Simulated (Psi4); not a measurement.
**AlH3: optimise calculation**

- system: AlH3
- method: MP2/aug-cc-pVDZ, RHF (Psi4 1.11)

The geometry comes from this level: PBE0-D4/def2-TZVP.

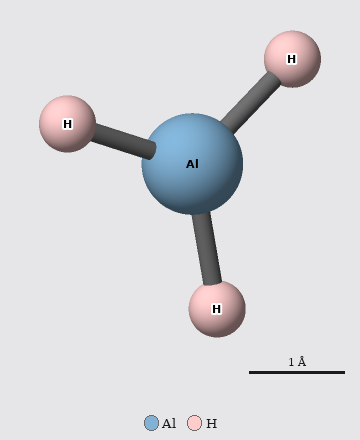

*The structure (ball-and-stick view, seen at a tilt). Sticks mark near contacts.*

Input (run.py)
```python
import psi4

psi4.set_memory(1600000000)
psi4.set_num_threads(1)
psi4.core.set_output_file('psi4.out', False)

molecule = psi4.geometry("""
0 1
Al     0.013700    -0.014800    -0.005100
H      0.633200     0.670900     1.283600
H     -1.340800    -0.832000     0.105100
H      0.749400     0.115700    -1.403900
units angstrom
symmetry c1
""")

psi4.set_options({
    'reference': 'rhf',
    'puream': True,
    'scf_type': 'pk',
    'num_frozen_docc': 5,
    'mp2_type': 'conv',
    'g_convergence': 'gau_tight',
    'geom_maxiter': 50,
})

E = psi4.optimize('mp2/aug-cc-pVDZ')
print('E =', round(E, 9))
print(molecule.to_string(dtype='xyz', units='Angstrom'))
```

Hardware: 1 thread of Intel Xeon (Granite Rapids), 12 GiB of memory available, shared host.

Run as:
```bash
python run.py
```

The program's output
```
gradient() will perform analytic gradient computation.

   => Loading Basis Set <=

    Name: AUG-CC-PVDZ
    Role: ORBITAL
    Keyword: BASIS

         ---------------------------------------------------------
                                   SCF
                              RHF Reference
                        1 Threads,   1525 MiB Core
         ---------------------------------------------------------

  ==> Geometry <==

    Molecular point group: c1
    Full point group: C1

    Geometry (in Angstrom), charge = 0, multiplicity = 1:

       Center              X                  Y                   Z               Mass
    ------------   -----------------  -----------------  -----------------  -----------------
         AL          -0.000023511988     0.000033588554    -0.000003358855    26.981538530000
         H            0.619476488012     0.685733588554     1.288696641145     1.007825032230
         H           -1.354523511988    -0.817166411446     0.110196641145     1.007825032230
         H            0.735676488012     0.130533588554    -1.398803358855     1.007825032230

  Running in c1 symmetry.

  Rotational constants: A =      4.43438  B =      4.43420  C =      2.21715 [cm^-1]
  Rotational constants: A = 132939.30202  B = 132934.09030  C =  66468.35585 [MHz]
  Nuclear repulsion =   13.592190814956911

  Charge       = 0
  Multiplicity = 1
  Electrons    = 16
  Nalpha       = 8
  Nbeta        = 8

  ==> Algorithm <==

  SCF Algorithm Type is PK.
  DIIS enabled.
  MOM disabled.
  Fractional occupation disabled.
  Guess Type is SAD.
  Energy threshold   = 1.00e-10
  Density threshold  = 1.00e-10
  Integral threshold = 1.00e-12

  ==> Primary Basis <==

  Basis Set: AUG-CC-PVDZ
    Blend: AUG-CC-PVDZ
    Number of shells: 26
    Number of basis functions: 54
    Number of Cartesian functions: 56
    Spherical Harmonics?: true
    Max angular momentum: 2

  ==> Integral Setup <==

  Using in-core PK algorithm.
   Calculation information:
      Number of atoms:                   4
      Number of AO shells:              26
      Number of primitives:             74
      Number of atomic orbitals:        56
      Number of basis functions:        54

      Integral cutoff                 1.00e-12
      Number of threads:                 1

  Performing in-core PK
  Using 2206710 doubles for integral storage.
  We computed 61776 shell quartets total.
  Whereas there are 61776 unique shell quartets.

  ==> DiskJK: Disk-Based J/K Matrices <==

    J tasked:                  Yes
    K tasked:                  Yes
    wK tasked:                  No
    Memory [MiB]:             1144
    Schwarz Cutoff:          1E-12

  Minimum eigenvalue in the overlap matrix is 1.5728489708E-03.
  Reciprocal condition number of the overlap matrix is 2.5068522704E-04.
    Using symmetric orthogonalization.

  ==> Pre-Iterations <==

  SCF Guess: Superposition of Atomic Densities via on-the-fly atomic UHF (no occupation information).

   -------------------------
    Irrep   Nso     Nmo
   -------------------------
     A         54      54
   -------------------------
    Total      54      54
   -------------------------

  ==> Iterations <==

                        Total Energy        Delta E     RMS |[F,P]|

   @RHF iter SAD:  -242.99864398358488   -2.42999e+02   0.00000e+00
   @RHF iter   1:  -243.62657311178879   -6.27929e-01   1.18626e-03 DIIS/ADIIS
   @RHF iter   2:  -243.63199792105360   -5.42481e-03   3.18706e-04 DIIS/ADIIS
   @RHF iter   3:  -243.63254507473391   -5.47154e-04   3.75775e-05 DIIS
   @RHF iter   4:  -243.63255385415263   -8.77942e-06   4.50264e-06 DIIS
   @RHF iter   5:  -243.63255397013864   -1.15986e-07   7.44279e-07 DIIS
   @RHF iter   6:  -243.63255397337355   -3.23490e-09   6.14042e-08 DIIS
   @RHF iter   7:  -243.63255397339287   -1.93268e-11   6.27982e-09 DIIS
   @RHF iter   8:  -243.63255397339290   -2.84217e-14   5.13179e-10 DIIS
   @RHF iter   9:  -243.63255397339293   -2.84217e-14   4.16907e-11 DIIS
  Energy and wave function converged.

  ==> Post-Iterations <==

    Orbital Energies [Eh]
    ---------------------

    Doubly Occupied:

       1A    -58.482663     2A     -4.897360     3A     -3.212751
       4A     -3.209420     5A     -3.209420     6A     -0.570053
       7A     -0.430437     8A     -0.430423

    Virtual:

       9A      0.014154    10A      0.033602    11A      0.033602
      12A      0.043118    13A      0.070368    14A      0.089759
      15A      0.110061    16A      0.110061    17A      0.136621
      18A      0.136625    19A      0.148621    20A      0.148622
      21A      0.159997    22A      0.262315    23A      0.305273
      24A      0.305273    25A      0.309605    26A      0.346498
      27A      0.346504    28A      0.363010    29A      0.405480
      30A      0.405481    31A      0.422562    32A      0.471149
      33A      0.471152    34A      0.509167    35A      0.550071
      36A      0.593798    37A      0.593812    38A      0.699605
      39A      0.699612    40A      0.854093    41A      0.872435
      42A      0.872441    43A      1.127292    44A      1.208485
      45A      1.208499    46A      1.849251    47A      1.894625
      48A      1.925326    49A      1.925328    50A      1.965030
      51A      1.965042    52A      2.015277    53A      2.203320
      54A      2.203337

    Final Occupation by Irrep:
              A
    DOCC [     8 ]
    NA   [     8 ]
    NB   [     8 ]

  @RHF Final Energy:  -243.63255397339293

   => Energetics <=

    Nuclear Repulsion Energy =             13.5921908149569113
    One-Electron Energy =                -365.5644320984233104
    Two-Electron Energy =                 108.3396873100734723
    Total Energy =                       -243.6325539733929304

Computation Completed

Properties will be evaluated at   0.000000,   0.000000,   0.000000 [a0]

Properties computed using the SCF density matrix

 Multipole Moments:

 ------------------------------------------------------------------------------------
     Multipole            Electronic (a.u.)      Nuclear  (a.u.)        Total (a.u.)
 ------------------------------------------------------------------------------------

 L = 1.  Multiply by 2.5417464519 to convert [e a0] to [Debye]
 Dipole X            :         -0.0010889            0.0006119           -0.0004770
 Dipole Y            :          0.0015396           -0.0008742            0.0006655
 Dipole Z            :         -0.0001383            0.0000874           -0.0000509
 Magnitude           :                                                    0.0008204

 ------------------------------------------------------------------------------------

	total time  =          1 seconds =       0.02 minutes
 MINTS: Wrapper to libmints.

   Calculation information:
      Number of threads:                 1
      Number of atoms:                   4
      Number of AO shells:              26
      Number of SO shells:              26
      Number of primitives:             74
      Number of atomic orbitals:        56
      Number of basis functions:        54

      Number of irreps:                  1
      Integral cutoff                 1.00e-12
      Number of functions per irrep: [  54 ]

 OEINTS: Overlap, kinetic, potential, dipole, and quadrupole integrals
         stored in file 35.

      Computing two-electron integrals...done
      Computed 1038359 non-zero two-electron integrals.
        Stored in file 33.

  Module OCC Options:
  ----------------------------------------------------------------------------
  ACTIVE                        => (empty)
  BASIS_RELATIVISTIC            => (empty)
  BENCH                         => (empty)
  CACHELEVEL                    => (empty)
  CCL_ENERGY                    => (empty)
  CC_MAXITER                    => (empty)
  CC_TYPE                       => (empty)
  CEPA_OS_SCALE                 => (empty)
  CEPA_SOS_SCALE                => (empty)
  CEPA_SS_SCALE                 => (empty)
  CEPA_TYPE                     => (empty)
  CI_TYPE                       => (empty)
  CUBEPROP_BASIS_FUNCTIONS      => (empty)
  CUBEPROP_FILEPATH             => (empty)
  CUBEPROP_ISOCONTOUR_THRESHOLD => (empty)
  CUBEPROP_ORBITALS             => (empty)
  CUBEPROP_TASKS                => (empty)
  CUBIC_BASIS_TOLERANCE         => (empty)
  CUBIC_BLOCK_MAX_POINTS        => (empty)
  CUBIC_GRID_OVERAGE            => (empty)
  CUBIC_GRID_SPACING            => (empty)
  CUTOFF                        => (empty)
  DDX                           => (empty)
  DEBUG                         => (empty)
  DERTYPE                       => FIRST           !
  DF_BASIS_CC                   => (empty)
  DIE_IF_NOT_CONVERGED          => (empty)
  DIIS_MAX_VECS                 => (empty)
  DIIS_MIN_VECS                 => (empty)
  DKH_ORDER                     => (empty)
  DOCC                          => (empty)
  DO_DIIS                       => (empty)
  DO_LEVEL_SHIFT                => (empty)
  DO_SCS                        => (empty)
  DO_SOS                        => (empty)
  E3_SCALE                      => (empty)
  EA_POLES                      => (empty)
  EKT_EA                        => (empty)
  EKT_IP                        => (empty)
  EP_EA_POLES                   => (empty)
  EP_IP_POLES                   => (empty)
  EP_MAXITER                    => (empty)
  EXTERNAL_POTENTIAL_SYMMETRY   => (empty)
  E_CONVERGENCE                 => 1e-08           !
  FREEZE_CORE                   => (empty)
  FREEZE_CORE_POLICY            => (empty)
  FROZEN_DOCC                   => (empty)
  FROZEN_UOCC                   => (empty)
  INTEGRAL_PACKAGE              => (empty)
  IP_POLES                      => (empty)
  LEVEL_SHIFT                   => (empty)
  LITERAL_CFOUR                 => (empty)
  LS_THC_BASIS_TOLERANCE        => (empty)
  LS_THC_DF                     => (empty)
  LS_THC_PRUNING_SCHEME         => (empty)
  LS_THC_RADIAL_POINTS          => (empty)
  LS_THC_SPHERICAL_POINTS       => (empty)
  LS_THC_S_EPSILON              => (empty)
  LS_THC_WEIGHTS_TOLERANCE      => (empty)
  MAT_NUM_COLUMN_PRINT          => (empty)
  MAX_MOGRAD_CONVERGENCE        => (empty)
  MAX_RADIAL_MOMENT             => (empty)
  MBIS_D_CONVERGENCE            => (empty)
  MBIS_MAXITER                  => (empty)
  MBIS_PRUNING_SCHEME           => (empty)
  MBIS_RADIAL_POINTS            => (empty)
  MBIS_SPHERICAL_POINTS         => (empty)
  MOGRAD_DAMPING                => (empty)
  MOLDEN_WITH_VIRTUAL           => (empty)
  MO_MAXITER                    => (empty)
  MO_READ                       => (empty)
  MO_STEP_MAX                   => (empty)
  MO_WRITE                      => (empty)
  MP2_OS_SCALE                  => (empty)
  MP2_SOS_SCALE                 => (empty)
  MP2_SOS_SCALE2                => (empty)
  MP2_SS_SCALE                  => (empty)
  MP2_TYPE                      => CONV            !
  MP_TYPE                       => (empty)
  NAT_ORBS                      => (empty)
  NUM_FROZEN_DOCC               => 5               !
  NUM_FROZEN_UOCC               => (empty)
  NUM_GPUS                      => (empty)
  OCC_ORBS_PRINT                => (empty)
  OEPROP                        => (empty)
  OPT_METHOD                    => (empty)
  ORBITAL_OPTIMIZER_PACKAGE     => (empty)
  ORB_OPT                       => FALSE           !
  ORB_RESP_SOLVER               => (empty)
  ORTH_TYPE                     => (empty)
  OS_SCALE                      => (empty)
  PARENT_SYMMETRY               => (empty)
  PCG_BETA_TYPE                 => (empty)
  PCG_CONVERGENCE               => (empty)
  PCG_MAXITER                   => (empty)
  PCM                           => (empty)
  PE                            => (empty)
  PRINT                         => (empty)
  PRINT_NOONS                   => (empty)
  PROPERTIES                    => (empty)
  PROPERTIES_ORIGIN             => (empty)
  PUREAM                        => TRUE            !
  QC_MODULE                     => (empty)
  RAS1                          => (empty)
  RAS2                          => (empty)
  RAS3                          => (empty)
  RAS4                          => (empty)
  RELATIVISTIC                  => (empty)
  RELAXED                       => (empty)
  REMP_A                        => (empty)
  RESTRICTED_DOCC               => (empty)
  RESTRICTED_UOCC               => (empty)
  RMS_MOGRAD_CONVERGENCE        => (empty)
  R_CONVERGENCE                 => (empty)
  SCF_TYPE                      => PK              !
  SCREENING                     => (empty)
  SCS_TYPE                      => (empty)
  SOCC                          => (empty)
  SOS_TYPE                      => (empty)
  SPIN_SCALE_TYPE               => NONE            !
  SS_SCALE                      => (empty)
  SYMMETRIZE                    => (empty)
  TPDM_ABCD_TYPE                => (empty)
  WFN                           => (empty)
  WFN_TYPE                      => OMP2            !
  WRITER_FILE_LABEL             => (empty)
  ZORA_BASIS_TOLERANCE          => (empty)
  ZORA_NR_DEBUG                 => (empty)
  ZORA_PRUNING_SCHEME           => (empty)
  ZORA_RADIAL_POINTS            => (empty)
  ZORA_SPHERICAL_POINTS         => (empty)

 ==============================================================================
 ==============================================================================
 ==============================================================================

                             MP2

 ==============================================================================
 ==============================================================================
 ==============================================================================

	MO spaces per irreps...

	IRREP   FC    OCC   VIR  FV
	==============================
	   A     5     3    46    0
	==============================

	Memory is   1600 MB
	Cost of iabc is      0 MB
	Cost of abcd is     32 MB
	Switching to the incore algorithm for iabc..
	Switching to the incore algorithm for abcd..
```

Standard output
```
Some dependencies such as QCElemental have not yet finished migration to pydantic v2. If issues are encountered please downgrade pydantic or upgrade QCElemental as appropriate
RuntimeError: Frozen core/virtual not implemented in OCC module analytic gradients
```

Outcome

- outcome: refused by the program

What went wrong

The program refused the input: “RuntimeError: Frozen core/virtual not implemented in OCC module analytic gradients”

Time and hardware: the Psi4 run behind this (4 atoms in its input) lasted 3.3 s of wall time on one thread of Intel Xeon 6975P-C (Granite Rapids). The machine was shared, so the time is rough.
